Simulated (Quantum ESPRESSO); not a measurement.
# Cu(111): a series in the number of layers, part 2 of 5

Aim: how the results for Cu(111) change with the number of layers.

Quantum ESPRESSO 7.5; plane-wave DFT, PBE, GBRV ultrasoft pseudopotentials.

So far. Step 2 (Variable-cell relaxation of the reference):  The last row is no step: it is a fresh SCF in the final cell with a new plane-wave basis, -1 meV from the row before. The relaxed cell has a = 3.620 Å (conventional setting).

**3. Ground state of the reference**

A bulk run at that cell gives the reference energy and levels.

ref.bulk.in reads:

```
&control
  prefix = 'ref.bulk'
  outdir = './out'
  pseudo_dir = './pseudo'
  calculation = 'scf'
  tprnfor = .true.
/
&system
  ibrav = 0
  nat = 1
  ntyp = 1
  ecutwfc = 40
  ecutrho = 200
  occupations = 'smearing'
  smearing = 'mv'
  degauss = 0.02
/
&electrons
  conv_thr = 1e-09
  mixing_beta = 0.4
  electron_maxstep = 120
/
ATOMIC_SPECIES
  Cu  63.5460  cu_pbe_v1.2.uspp.F.UPF
CELL_PARAMETERS angstrom
  0.00000000000000 1.81007942100000 1.81007942100000
  1.81007942100000 0.00000000000000 1.81007942100000
  1.81007942100000 1.81007942100000 0.00000000000000
ATOMIC_POSITIONS crystal
  Cu  0.000000000000 0.000000000000 0.000000000000
K_POINTS automatic
  19 19 19 0 0 0
```

Started as:

```bash
$ OMP_NUM_THREADS=1 mpirun -n 4 pw.x -nk 4 -in ref.bulk.in > ref.bulk.out
```

Log:

```text
[banner, memory and clock lines left out]
Program PWSCF v.7.5 starts
[citation notice left out]

[...]
Message from routine setup:
[...]
bravais-lattice index     =            0
     lattice parameter (alat)  =       4.8374  a.u.
     unit-cell volume          =      80.0423 (a.u.)^3
     number of atoms/cell      =            1
     number of atomic types    =            1
     number of electrons       =        19.00
     number of Kohn-Sham states=           14
     kinetic-energy cutoff     =      40.0000  Ry
     charge density cutoff     =     200.0000  Ry
     scf convergence threshold =      1.0E-09
     mixing beta               =       0.4000
     number of iterations used =            8  plain     mixing
     Exchange-correlation= SLA  PW   PBE  PBE
                           (   1   4   3   4   0   0   0)

[...]
PseudoPot. # 1 for Cu read from file:
     ./pseudo/cu_pbe_v1.2.uspp.F.UPF
     Pseudo is Ultrasoft + core correction, Zval = 19.0
     Generated by new atomic code, or converted to UPF format
     Using radial grid of  867 points,  6 beta functions with:
                l(1) =   0
                l(2) =   0
                l(3) =   1
                l(4) =   1
                l(5) =   2
                l(6) =   2
     Q(r) pseudized with  8 coefficients,  rinner =    1.150   1.150   1.150
                                                       1.150   1.150

     atomic species   valence    mass     pseudopotential
     Cu               19.00    63.54600     Cu( 1.00)

     48 Sym. Ops., with inversion, found

[...]
number of k points=   220  Marzari-Vanderbilt smearing, width (Ry)=  0.0200

     Number of k-points >= 100: set verbosity='high' to print them.

     Dense  grid:     3839 G-vectors     FFT dimensions: (  24,  24,  24)

     Smooth grid:     2733 G-vectors     FFT dimensions: (  20,  20,  20)

     Check: negative core charge=   -0.000002

     Initial potential from superposition of free atoms

     starting charge      18.0000, renormalised to      19.0000
     Starting wfcs are   13 randomized atomic wfcs +    1 random wfcs

     per-process dynamical memory:    12.5 Mb

     Self-consistent Calculation

     iteration #  1     ecut=    40.00 Ry     beta= 0.40
     Davidson diagonalization with overlap
     ethr =  1.00E-02,  avg # of iterations =  5.0

     total energy              =    -401.71628680 Ry
     estimated scf accuracy    <       5.20229063 Ry

     iteration #  2     ecut=    40.00 Ry     beta= 0.40
[...]
total energy              =    -403.48018025 Ry
     estimated scf accuracy    <       2.94308076 Ry

     iteration #  3     ecut=    40.00 Ry     beta= 0.40
[...]
total energy              =    -403.79440298 Ry
     estimated scf accuracy    <       0.11942782 Ry

     iteration #  4     ecut=    40.00 Ry     beta= 0.40
[...]
total energy              =    -403.81580741 Ry
     estimated scf accuracy    <       0.08553406 Ry

     iteration #  5     ecut=    40.00 Ry     beta= 0.40
[...]
total energy              =    -403.78307707 Ry
     estimated scf accuracy    <       0.18534322 Ry

     iteration #  6     ecut=    40.00 Ry     beta= 0.40
[...]
total energy              =    -403.79198461 Ry
     estimated scf accuracy    <       0.05235677 Ry

[...]
iteration # 14     ecut=    40.00 Ry     beta= 0.40
[...]
total energy              =    -403.78220374 Ry
     estimated scf accuracy    <       0.00000002 Ry

     iteration # 15     ecut=    40.00 Ry     beta= 0.40
[...]
total energy              =    -403.78220374 Ry
     estimated scf accuracy    <          2.5E-09 Ry

     iteration # 16     ecut=    40.00 Ry     beta= 0.40
[...]
total energy              =    -403.78220373 Ry
     estimated scf accuracy    <       0.00000004 Ry

     iteration # 17     ecut=    40.00 Ry     beta= 0.40
[...]
End of self-consistent calculation

     Number of k-points >= 100: set verbosity='high' to print the bands.

     the Fermi energy is    16.0432 ev

!    total energy              =    -403.78220374 Ry
     estimated scf accuracy    <          2.9E-11 Ry
     smearing contrib. (-TS)   =      -0.00009815 Ry
     internal energy E=F+TS    =    -403.78210559 Ry

     The total energy is F=E-TS. E is the sum of the following terms:
     one-electron contribution =    -268.91583847 Ry
     hartree contribution      =     145.88627071 Ry
     xc contribution           =     -38.81292361 Ry
     ewald contribution        =    -241.93961422 Ry

     convergence has been achieved in  17 iterations

     Forces acting on atoms (cartesian axes, Ry/au):

     atom    1 type  1   force =     0.00000000    0.00000000    0.00000000

     Total force =     0.000000     Total SCF correction =     0.000000

[...]
```

Elapsed: 8.4 s, on 4 MPI ranks of Arm Neoverse N1, shared host; peak memory 0.2 GiB.

This step gave:

- free energy: -5493.7368 eV

**4. Relaxing the ions, 4 layers**

What the set-up leaves free in this member is relaxed.

System of this step: Cu(111), 4 layers. The cell holds 4 atoms: 4 Cu. Cell: a = 2.560 Å, b = 2.560 Å, c = 22.315 Å, α = 90.0°, β = 90.0°, γ = 60.0°. It derives from Cu. Vacuum lies along c.

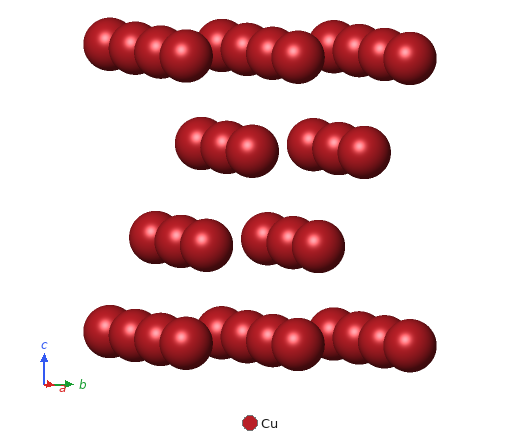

The cell of this step (copper red). 3×2×1 cells are drawn. Some periodic images of atoms are drawn too.

m0.relax.in reads:

```
&control
  prefix = 'm0.relax'
  outdir = './out'
  pseudo_dir = './pseudo'
  nstep = 40
  forc_conv_thr = 0.001
  calculation = 'relax'
/
&system
  ibrav = 0
  nat = 4
  ntyp = 1
  ecutwfc = 40
  ecutrho = 200
  occupations = 'smearing'
  smearing = 'mv'
  degauss = 0.02
/
&electrons
  conv_thr = 1e-08
  mixing_beta = 0.4
  electron_maxstep = 120
  mixing_mode = 'local-TF'
/
&ions
/
ATOMIC_SPECIES
  Cu  63.5460  cu_pbe_v1.2.uspp.F.UPF
CELL_PARAMETERS angstrom
  2.55983886615064 0.00000000000000 0.00000000000000
  1.27991943307532 2.21688548768121 0.00000000000000
  0.00000000000000 0.00000000000000 22.31532438431787
ATOMIC_POSITIONS crystal
  Cu  0.000000000000 0.000000000000 0.359506881060
  Cu  0.333333333300 0.333333333300 0.453168960353
  Cu  0.666666666700 0.666666666700 0.546831039647
  Cu  0.000000000000 0.000000000000 0.640493118940
K_POINTS automatic
  12 12 1 0 0 0
```

Started as:

```bash
$ OMP_NUM_THREADS=1 mpirun -n 4 pw.x -nk 4 -in m0.relax.in > m0.relax.out
```

Log:

```text
[banner, memory and clock lines left out]
Program PWSCF v.7.5 starts

          URL

     Message from routine setup:
     using ibrav=0 with symmetry is DISCOURAGED, use correct ibrav instead

     G-vector sticks info

     bravais-lattice index     =            0
     lattice parameter (alat)  =       4.8374  a.u.
     unit-cell volume          =     854.5858 (a.u.)^3
     number of atoms/cell      =            4
     number of atomic types    =            1
     number of electrons       =        76.00
     number of Kohn-Sham states=           46
     kinetic-energy cutoff     =      40.0000  Ry
     charge density cutoff     =     200.0000  Ry
     scf convergence threshold =      1.0E-08
     mixing beta               =       0.4000
     number of iterations used =            8  local-TF  mixing
     energy convergence thresh.=      1.0E-04
     force convergence thresh. =      1.0E-03
     Exchange-correlation= SLA  PW   PBE  PBE
                           (   1   4   3   4   0   0   0)
     nstep                     =           40

     celldm(1)=   4.837394  celldm(2)=   0.000000  celldm(3)=   0.000000
     celldm(4)=   0.000000  celldm(5)=   0.000000  celldm(6)=   0.000000

     crystal axes: (cart. coord. in units of alat)
               a(1) = (   1.000000   0.000000   0.000000 )
               a(2) = (   0.500000   0.866025   0.000000 )
               a(3) = (   0.000000   0.000000   8.717472 )

     reciprocal axes: (cart. coord. in units 2 pi/alat)
               b(1) = (  1.000000 -0.577350  0.000000 )
               b(2) = (  0.000000  1.154701  0.000000 )
               b(3) = (  0.000000  0.000000  0.114712 )

     PseudoPot. # 1 for Cu read from file:
     ./pseudo/cu_pbe_v1.2.uspp.F.UPF
     Pseudo is Ultrasoft + core correction, Zval = 19.0
     Generated by new atomic code, or converted to UPF format
     Using radial grid of  867 points,  6 beta functions with:
                l(1) =   0
                l(2) =   0
                l(3) =   1
                l(4) =   1
                l(5) =   2
                l(6) =   2
     Q(r) pseudized with  8 coefficients,  rinner =    1.150   1.150   1.150
                                                       1.150   1.150

     atomic species   valence    mass     pseudopotential
     Cu               19.00    63.54600     Cu( 1.00)

     12 Sym. Ops., with inversion, found

   Cartesian axes

     site n.     atom                  positions (alat units)
         1        Cu     tau(   1) = (   0.0000000   0.0000000   3.1339913  )
         2        Cu     tau(   2) = (   0.5000000   0.2886751   3.9504879  )
         3        Cu     tau(   3) = (   1.0000000   0.5773503   4.7669844  )
         4        Cu     tau(   4) = (   0.0000000   0.0000000   5.5834810  )

     number of k points=    19  Marzari-Vanderbilt smearing, width (Ry)=  0.0200
                       cart. coord. in units 2pi/alat
        k(    1) = (   0.0000000   0.0000000   0.0000000), wk =   0.0138889
        k(    2) = (   0.0000000   0.0962250   0.0000000), wk =   0.0833333
        k(    3) = (   0.0000000   0.1924501   0.0000000), wk =   0.0833333
        k(    4) = (   0.0000000   0.2886751   0.0000000), wk =   0.0833333
        k(    5) = (   0.0000000   0.3849002   0.0000000), wk =   0.0833333
        k(    6) = (   0.0000000   0.4811252   0.0000000), wk =   0.0833333
        k(    7) = (   0.0000000  -0.5773503   0.0000000), wk =   0.0416667
        k(    8) = (   0.0833333   0.1443376   0.0000000), wk =   0.0833333
        k(    9) = (   0.0833333   0.2405626   0.0000000), wk =   0.1666667
        k(   10) = (   0.0833333   0.3367877   0.0000000), wk =   0.1666667
        k(   11) = (   0.0833333   0.4330127   0.0000000), wk =   0.1666667
        k(   12) = (   0.0833333  -0.6254628   0.0000000), wk =   0.1666667
        k(   13) = (   0.1666667   0.2886751   0.0000000), wk =   0.0833333
        k(   14) = (   0.1666667   0.3849002   0.0000000), wk =   0.1666667
        k(   15) = (   0.1666667  -0.6735753   0.0000000), wk =   0.1666667
        k(   16) = (   0.1666667  -0.5773503   0.0000000), wk =   0.0833333
        k(   17) = (   0.2500000  -0.7216878   0.0000000), wk =   0.0833333
        k(   18) = (   0.2500000  -0.6254628   0.0000000), wk =   0.1666667
        k(   19) = (   0.3333333  -0.5773503   0.0000000), wk =   0.0277778

     Dense  grid:    40737 G-vectors     FFT dimensions: (  24,  24, 192)

     Smooth grid:    29233 G-vectors     FFT dimensions: (  20,  20, 180)

     Initial potential from superposition of free atoms

     starting charge      72.0000, renormalised to      76.0000

     negative rho (up, down):  1.229E-04 0.000E+00
     Starting wfcs are   52 randomized atomic wfcs

     per-process dynamical memory:    46.5 Mb

     Self-consistent Calculation

     iteration #  1     ecut=    40.00 Ry     beta= 0.40
     Davidson diagonalization with overlap
     ethr =  1.00E-02,  avg # of iterations =  6.9

     negative rho (up, down):  3.618E-02 0.000E+00

     total energy              =   -1609.76727844 Ry
     estimated scf accuracy    <      49.41043353 Ry

     iteration #  2     ecut=    40.00 Ry     beta= 0.40
     Davidson diagonalization with overlap
     ethr =  1.00E-02,  avg # of iterations =  3.8

     negative rho (up, down):  1.382E-02 0.000E+00

     total energy              =   -1615.04423724 Ry
     estimated scf accuracy    <       0.28032067 Ry

     iteration #  3     ecut=    40.00 Ry     beta= 0.40
     Davidson diagonalization with overlap
     ethr =  3.69E-04,  avg # of iterations =  4.9

     negative rho (up, down):  2.036E-03 0.000E+00

     total energy              =   -1615.05764347 Ry
     estimated scf accuracy    <       0.11930046 Ry

     iteration #  4     ecut=    40.00 Ry     beta= 0.40
     Davidson diagonalization with overlap
     ethr =  1.57E-04,  avg # of iterations =  1.4

     negative rho (up, down):  1.869E-03 0.000E+00

     total energy              =   -1615.06454167 Ry
     estimated scf accuracy    <       0.03642821 Ry

     iteration #  5     ecut=    40.00 Ry     beta= 0.40
     Davidson diagonalization with overlap
     ethr =  4.79E-05,  avg # of iterations =  2.3

     negative rho (up, down):  1.196E-03 0.000E+00

     total energy              =   -1615.06537021 Ry
     estimated scf accuracy    <       0.03409738 Ry

     iteration #  6     ecut=    40.00 Ry     beta= 0.40
     Davidson diagonalization with overlap
     ethr =  4.49E-05,  avg # of iterations =  1.1

     negative rho (up, down):  1.378E-04 0.000E+00

     total energy              =   -1615.07137512 Ry
[...]
1.5011   1.5687   1.7163   1.7234   2.8148   3.8071   4.3731   4.5696
     7.3270   8.1679   9.1268  10.3502  11.9515  12.6082

          k = 0.0833 0.1443 0.0000 (  3627 PWs)   bands (ev):

  -109.4673-109.4609-109.2243-109.2243 -66.8904 -66.8439 -66.8255 -66.8223
   -66.8167 -66.8094 -66.6201 -66.6200 -66.6091 -66.6091 -66.5613 -66.5610
    -5.2367  -3.9888  -2.3781  -1.6328  -0.2323  -0.1935  -0.0859   0.1755
     0.1981   0.2059   0.3051   0.3435   0.3818   0.5592   0.6162   0.7957
     0.8232   0.8413   1.0083   1.1653   1.2398   1.4601   1.5397   2.7912
     4.1545   7.8339   8.0651   9.1429   9.4412  11.3757

          k = 0.0833 0.2406 0.0000 (  3630 PWs)   bands (ev):

  -109.4649-109.4593-109.2223-109.2223 -66.8861 -66.8533 -66.8382 -66.8331
   -66.8228 -66.8142 -66.6367 -66.6366 -66.6142 -66.6142 -66.5595 -66.5593
    -4.4060  -3.2294  -1.7725  -1.1830  -0.4822  -0.3282  -0.2690   0.0450
     0.0708   0.1270   0.3134   0.4145   0.5700   0.6319   0.6941   0.7436
     0.8889   0.9910   1.0984   1.1583   1.2902   1.4471   1.8644   3.5688
     5.3759   8.5442   8.9187   9.9846  10.1931  12.1946

          k = 0.0833 0.3368 0.0000 (  3634 PWs)   bands (ev):

  -109.4621-109.4576-109.2201-109.2200 -66.8829 -66.8698 -66.8540 -66.8377
   -66.8295 -66.8195 -66.6558 -66.6557 -66.6202 -66.6201 -66.5575 -66.5574
    -3.2967  -2.3340  -1.3432  -0.9271  -0.6698  -0.4416  -0.3284  -0.0772
     0.1713   0.2298   0.2901   0.3787   0.4974   0.7384   0.8351   0.9715
     1.1546   1.2039   1.3263   1.3854   1.4174   1.4754   2.4338   4.5863
     6.8835   9.5981  10.1881  11.1942  11.3171  12.1707

          k = 0.0833 0.4330 0.0000 (  3642 PWs)   bands (ev):

  -109.4595-109.4562-109.2181-109.2181 -66.8874 -66.8848 -66.8600 -66.8419
   -66.8348 -66.8241 -66.6723 -66.6721 -66.6253 -66.6253 -66.5557 -66.5557
    -2.2343  -1.7396  -1.2770  -1.0388  -0.8305  -0.5948  -0.2177   0.0166
     0.1410   0.2426   0.4288   0.6971   0.7448   0.9203   1.0967   1.1874
     1.2627   1.3971   1.4491   1.5528   1.8583   2.1487   3.4738   5.7964
     8.4055   9.0481  10.0359  11.3265  11.9216  12.0621

          k = 0.0833-0.6255 0.0000 (  3667 PWs)   bands (ev):

  -109.4579-109.4555-109.2170-109.2170 -66.8960 -66.8919 -66.8582 -66.8456
   -66.8375 -66.8267 -66.6817 -66.6816 -66.6282 -66.6282 -66.5548 -66.5547
    -1.7239  -1.5754  -1.1934  -1.1304  -0.9969  -0.6959  -0.2096   0.0513
     0.1704   0.2974   0.4752   0.7568   1.0792   1.1368   1.2351   1.3711
     1.4360   1.4673   1.5606   1.6270   2.8787   3.5532   4.5980   5.4700
     7.5153   8.4715   9.1889  10.8209  11.6971  13.2965

          k = 0.1667 0.2887 0.0000 (  3639 PWs)   bands (ev):

  -109.4624-109.4578-109.2204-109.2204 -66.8827 -66.8648 -66.8525 -66.8367
   -66.8291 -66.8216 -66.6512 -66.6511 -66.6214 -66.6214 -66.5577 -66.5577
    -3.4529  -2.4261  -1.3020  -0.8068  -0.5769  -0.4397  -0.3685  -0.0994
    -0.0281   0.0002   0.1546   0.4395   0.4967   0.6933   0.7656   0.9318
     1.1391   1.2315   1.3019   1.4065   1.4229   1.4609   2.3983   4.4558
     6.6633   9.4473   9.9828  11.0310  11.1610  13.1912

          k = 0.1667 0.3849 0.0000 (  3640 PWs)   bands (ev):

  -109.4599-109.4564-109.2184-109.2184 -66.8831 -66.8771 -66.8606 -66.8413
   -66.8362 -66.8286 -66.6649 -66.6648 -66.6294 -66.6293 -66.5560 -66.5559
    -2.3655  -1.6990  -1.1526  -0.8186  -0.5886  -0.4919  -0.3515  -0.1488
     0.0235   0.1677   0.2280   0.3483   0.4654   0.7141   0.9097   1.0374
     1.1289   1.3743   1.4627   1.5300   1.9521   2.2187   3.4200   5.6892
     8.2329  10.4512  10.9603  11.4939  12.0938  12.4606

          k = 0.1667-0.6736 0.0000 (  3669 PWs)   bands (ev):

  -109.4579-109.4555-109.2170-109.2170 -66.8890 -66.8856 -66.8596 -66.8487
   -66.8394 -66.8336 -66.6746 -66.6746 -66.6354 -66.6354 -66.5547 -66.5547
    -1.5984  -1.3911  -1.0799  -0.9598  -0.7256  -0.5517  -0.3385  -0.0626
     0.0389   0.2443   0.3640   0.5768   0.6576   0.7796   1.0539   1.1378
     1.1981   1.4048   1.5163   1.6004   2.9216   3.5219   4.8954   6.7624
     8.1805   9.0817  10.0290  11.1572  12.2229  12.7209

          k = 0.1667-0.5774 0.0000 (  3693 PWs)   bands (ev):

  -109.4570-109.4553-109.2164-109.2164 -66.8924 -66.8882 -66.8562 -66.8539
   -66.8400 -66.8357 -66.6781 -66.6781 -66.6377 -66.6377 -66.5542 -66.5542
    -1.4113  -1.3588  -1.0126  -0.9299  -0.8448  -0.5901  -0.3521   0.0287
     0.0417   0.2655   0.3102   0.7086   0.7719   0.8682   1.0808   1.2353
     1.3520   1.4374   1.4554   1.5583   4.2069   4.7636   5.3117   5.7730
     7.6697   8.5850   9.7026  10.8212  12.1013  12.4890

          k = 0.2500-0.7217 0.0000 (  3685 PWs)   bands (ev):

  -109.4579-109.4555-109.2170-109.2170 -66.8850 -66.8808 -66.8632 -66.8465
   -66.8441 -66.8364 -66.6698 -66.6698 -66.6403 -66.6402 -66.5547 -66.5547
    -1.5158  -1.2406  -1.0582  -0.7333  -0.7025  -0.4254  -0.3778  -0.1311
    -0.1012   0.2490   0.3005   0.3500   0.3966   0.7003   0.9717   1.0112
     1.0999   1.3981   1.5279   1.5957   2.9381   3.5474   4.9668   7.1870
     9.4747   9.8861  10.1677  11.0218  11.2450  12.4426

          k = 0.2500-0.6255 0.0000 (  3689 PWs)   bands (ev):

  -109.4565-109.4553-109.2161-109.2161 -66.8852 -66.8816 -66.8650 -66.8547
   -66.8450 -66.8411 -66.6708 -66.6707 -66.6485 -66.6484 -66.5540 -66.5539
    -1.1230  -1.0879  -0.8818  -0.7899  -0.6457  -0.5301  -0.4415  -0.1280
    -0.0757   0.2783   0.3363   0.4294   0.4762   0.7165   0.9730   1.0343
     1.2419   1.4013   1.4505   1.5256   4.5137   5.3361   6.5230   7.1045
     8.2875   9.1547   9.5086  10.0693  10.8464  11.8053

          k = 0.3333-0.5774 0.0000 (  3711 PWs)   bands (ev):

  -109.4556-109.4556-109.2158-109.2158 -66.8773 -66.8773 -66.8750 -66.8594
   -66.8448 -66.8448 -66.6617 -66.6617 -66.6609 -66.6609 -66.5537 -66.5537
    -0.8664  -0.8664  -0.8331  -0.7327  -0.7327  -0.6040  -0.4747  -0.0719
    -0.0719   0.2994   0.2994   0.3471   0.3471   0.7791   0.9467   0.9467
     1.2967   1.4095   1.4097   1.4097   6.4493   6.6995   6.6995   7.4786
     7.4786   8.2170   9.3257   9.3257  10.4751  11.2999

     the Fermi energy is     3.0516 ev

!    total energy              =   -1615.06036892 Ry
     estimated scf accuracy    <          4.0E-11 Ry
     smearing contrib. (-TS)   =      -0.00008182 Ry
     internal energy E=F+TS    =   -1615.06028710 Ry

     The total energy is F=E-TS. E is the sum of the following terms:
     one-electron contribution =  -11245.09757064 Ry
     hartree contribution      =    5632.49226657 Ry
     xc contribution           =    -155.15036612 Ry
     ewald contribution        =    4152.69538309 Ry

     convergence has been achieved in  13 iterations

     negative rho (up, down):  6.503E-05 0.000E+00

     Forces acting on atoms (cartesian axes, Ry/au):

     atom    1 type  1   force =     0.00000000    0.00000000    0.00073255
     atom    2 type  1   force =     0.00000000    0.00000000    0.00013123
     atom    3 type  1   force =     0.00000000    0.00000000   -0.00013123
     atom    4 type  1   force =     0.00000000    0.00000000   -0.00073255

     Total force =     0.001052     Total SCF correction =     0.000092
     Energy error            =      9.8E-06 Ry
     Gradient error          =      7.3E-04 Ry/Bohr

     bfgs converged in   6 scf cycles and   5 bfgs steps
     (criteria: energy <  1.0E-04 Ry, force <  1.0E-03 Ry/Bohr)

     End of BFGS Geometry Optimization

     Final energy             =   -1615.0603689179 Ry

     File ./out/m0.relax.bfgs deleted, as requested
Begin final coordinates

ATOMIC_POSITIONS (crystal)
Cu               0.0000000000        0.0000000000        0.3598244005
Cu               0.3333333333        0.3333333333        0.4533068001
Cu               0.6666666667        0.6666666667        0.5466931999
Cu               0.0000000000       -0.0000000000        0.6401755995
End final coordinates

     XML data file, charge density, pseudopotentials, collected wavefunctions

                                        0.00s GPU  (    1288 calls)
```

It took 3 min on 4 MPI ranks; peak memory 0.43 GiB.

(Part 2 of 5 ends here.)

[Logs are printed without paths, hosts, clocks, repeated set-up lines and the standing remarks that a program may print on its own settings, such as how far it seeks lower states.]

[Hosts, paths, dates, database ids (printed as entryN), source tags and the programs' standing remarks are cut or masked in the printed files.]

[Maps of the electrostatic potential energy from the unnamed code leave out the sawtooth potential of an applied field or a dipole correction, so their vacuum need not be flat; planar profiles and work functions include it.]
